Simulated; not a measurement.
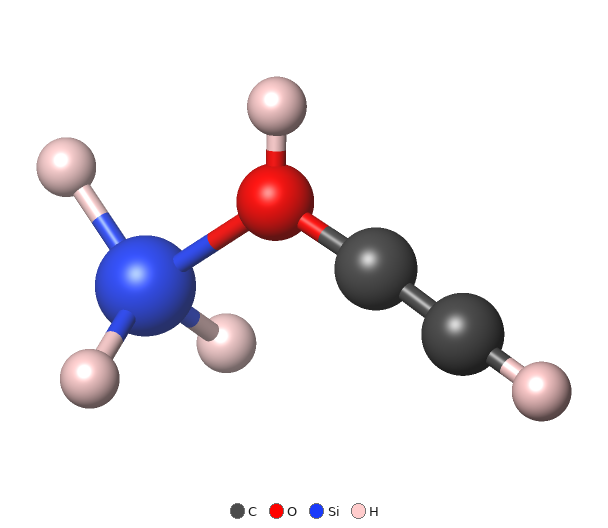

The species has charge +1 and is a spin singlet. The geometry was computed by an optimisation with PBE0-D4/def2-TZVP. No frequency run is at hand to confirm it as a minimum. Method: RKS PBE0-D4/def2-TZVPP.

Computed properties:

The species is C₂H₅OSi⁺ (`C#C[OH+][SiH3]`).
- HOMO energy (Kohn–Sham orbital): −13.27 eV
- LUMO energy (Kohn–Sham orbital): −6.59 eV
- HOMO–LUMO gap: 6.68 eV
- dispersion correction: −10.6 kJ/mol

Time and hardware: the PBE0-D4/def2-TZVPP run behind this (9 atoms in its input) took 2.8 s (wall time) on 2 threads of Arm Neoverse V1. The host was shared, so the time is rough. The program was a development build.
